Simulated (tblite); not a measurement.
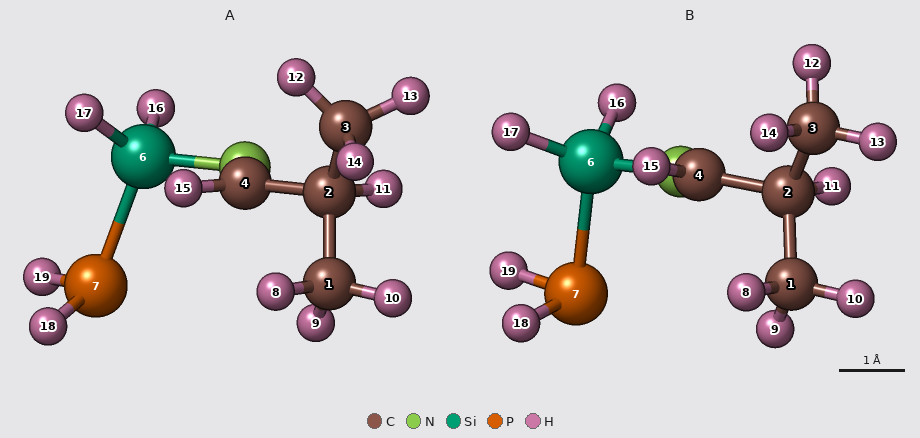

Two geometries of C4H12NPSi, drawn at one scale. One is the start of a relaxation, the other its converged end. Style: ball-and-stick. Shown from a free direction.

Theory: GFN2-xTB geometry optimisation, gas phase (tblite). 

**Which geometry has the lower energy?**

Structure B is the relaxed one. Over 109 geometry steps the energy falls by 1.243 eV. An H atom moves most after the best rigid fit: 1.04 Å. By element the largest moves are H 1.04 Å, N 0.44 Å, P 0.41 Å, C 0.23 Å, Si 0.22 Å. Near-neighbour distances that change, for instance: N–Si 1.786 → 1.707 Å, H–P 1.445 → 1.383 Å, C–N 1.302 → 1.252 Å, C–C 1.486 → 1.527 Å. Among the angles between lasting bonds that change: C–N–Si 117.8° → 137.6°, Si–P–H 113.1° → 95.6°, H–P–H 109.2° → 92.0°. Among other motions, groups turn about C–C by about 60°, N–Si by about 20°. The run took 0.9 s on 1 thread of Arm Neoverse V1, with other jobs on the host.
